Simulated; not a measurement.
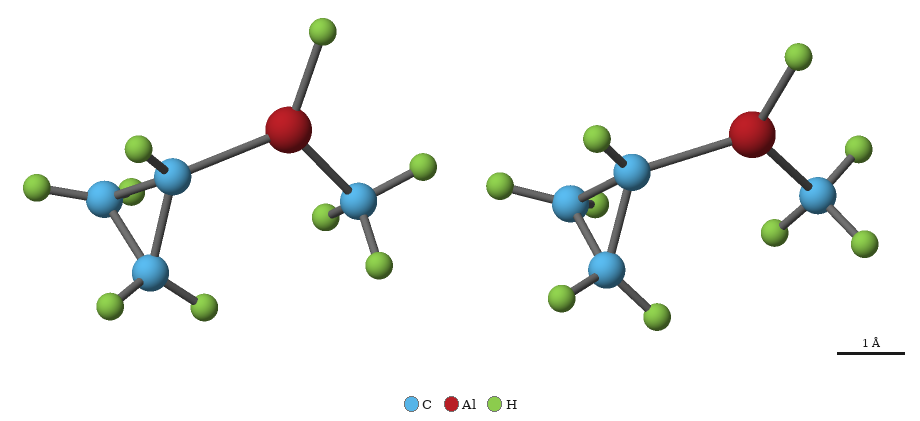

Two geometries of C$_{4}$H$_{9}$Al (coarse preliminary run), drawn at one scale. One is the start of a relaxation, the other its converged end. A ball-and-stick model, seen at a tilt.

The calculation used an electronic-structure code, RKS PBE-D4/def2-SVP. Set-up: force threshold 0.03 eV/Å; at most 200 steps.

### Which of the two is the end point?

The right one is the relaxed one. The start comes from a force field. After 14 accepted moves (18 points after the start) the energy has fallen by 41.7 kJ/mol. Largest force component: 4 eV/Å at the start, 0.0081 eV/Å at the end. The line search rejected the trial steps at points 4, 6, 12, 17 of the run, counted from 0. The forces were under the threshold at step 7 (counted from 0), but the run went on from there. An H atom moves most after the best rigid fit: 0.70 Å. By element the largest moves are H 0.70 Å, C 0.19 Å, Al 0.18 Å. Among the contacts that change: C–H 1.157 → 1.105 Å, C–C 1.488 → 1.535 Å, C–H 1.056 → 1.102 Å, Al–C 1.931 → 1.970 Å. Bond angles that change, for instance: H–C–H 122.2° → 113.4°, C–C–H 110.8° → 118.4°, C–C–H 111.8° → 118.9°. Among other motions, torsion angles change about Al–C by about 40°, Al–C by about 25°.

Time and hardware: the run behind this (14 atoms in its input) took 26 s on 4 threads of Arm Neoverse V1. Launch command: `dft run in.yaml --threads 4 --pin off --events-out ev --progress --plain --max-ram 10444MiB`. The host was shared with other jobs. The program was a development build.
